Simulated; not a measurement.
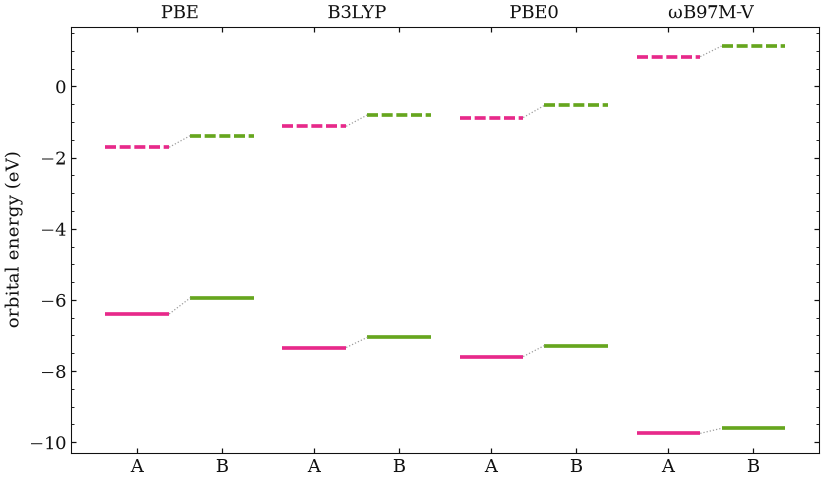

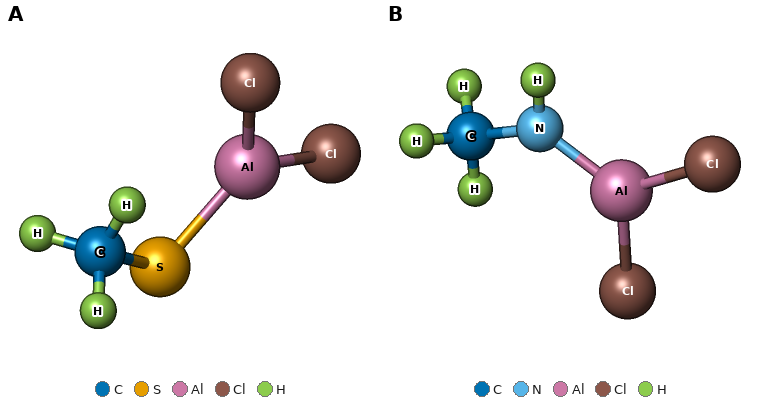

One change: A, CH₃AlCl₂S (SMILES C[S][Al]([Cl])[Cl]), becomes B, CH₄AlCl₂N (SMILES C[NH][Al]([Cl])[Cl]). CH₃S (bound through S) on Al is replaced by CH₄N (bound through N). HOMO (solid) and LUMO (dashed) computed in def2-TZVPP at PBE0-D4/def2-TZVP geometries, both minima by their frequencies, gas phase. Empty levels above zero depend strongly on the basis.

### What does the change do to HOMO and LUMO?

PBE: the HOMO rises by 0.46 eV, the LUMO rises by 0.33 eV, and the separation goes from 4.68 to 4.56 eV. B3LYP: the HOMO rises by 0.29 eV, the LUMO rises by 0.32 eV, and the separation goes from 6.21 to 6.25 eV. PBE0: the HOMO rises by 0.31 eV, the LUMO rises by 0.34 eV, and the separation goes from 6.72 to 6.75 eV. ωB97M-V: the HOMO rises by 0.14 eV, the LUMO rises by 0.30 eV, and the separation goes from 10.59 to 10.74 eV.

### Do the functionals agree on the effect?

They agree on the direction for both levels; the HOMO shift lies between 0.14 and 0.46 eV and the LUMO shift between 0.30 and 0.34 eV, while the separations themselves differ by up to 6.2 eV between functionals.

Known limits of this run: one conformer of each flexible molecule.
